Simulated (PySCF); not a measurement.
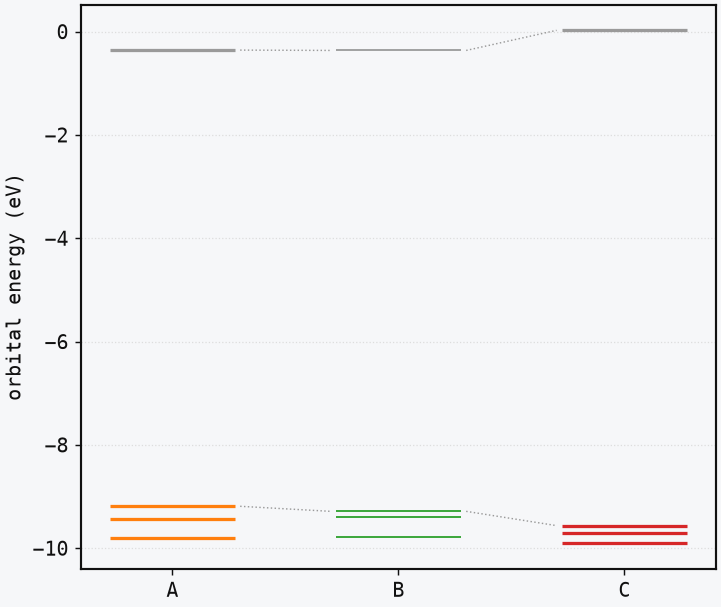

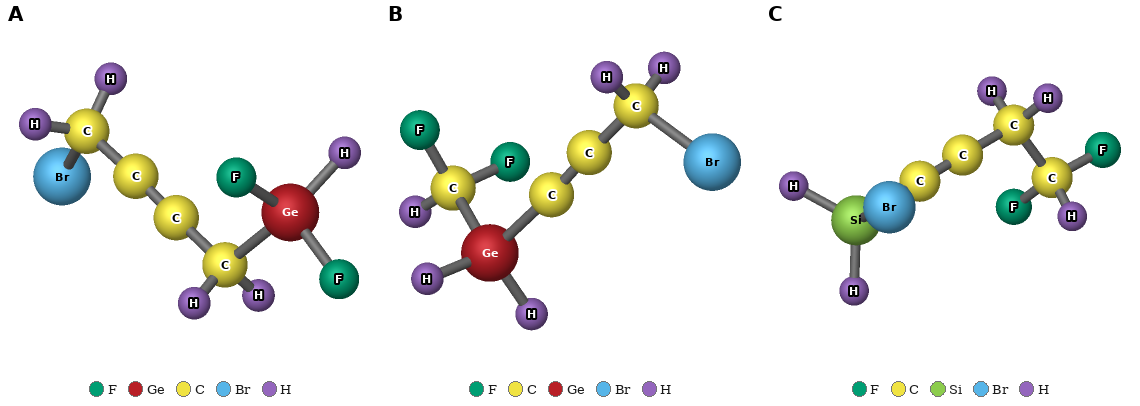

Related molecules: A is C₄H₅BrF₂Ge, SMILES [F][GeH]([F])[CH2]C#CCBr, singlet; B is C₄H₅BrF₂Ge, SMILES F[CH](F)[GeH2][C]#CCBr, singlet; C is C₄H₅BrF₂Si, SMILES FC(F)CC#C[SiH2]Br. Frontier orbital energies, CAM-B3LYP/def2-SVPD with PySCF, at a GFN2-xTB geometry (no frequency check); drawn are at most three filled levels and, in grey, the LUMO with any level within 0.03 eV of it; dotted lines join the HOMOs and the LUMOs.

Question: What does the change do to the frontier levels?

Answer: From A to B the HOMO falls by 0.10 eV and the LUMO hardly moves, so the separation goes from 8.83 to 8.92 eV. From A to C the HOMO falls by 0.37 eV and the LUMO rises by 0.38 eV, so the separation goes from 8.83 to 9.59 eV.

Caveats, for all or some of the runs: empty levels above zero depend strongly on the basis; one conformer of a flexible molecule; spin-orbit coupling is left out, and with Br it can shift these levels and split any degenerate set; the tight-binding geometry is rougher than a DFT one and adds to the error.

Run times: 3 timed runs behind this (TDDFT CAM-B3LYP/def2-SVPD; inputs of 13 atoms) took 97 s to 2.2 min of wall time each, on one thread of Arm Neoverse V2. The hosts were shared, so the times are rough.
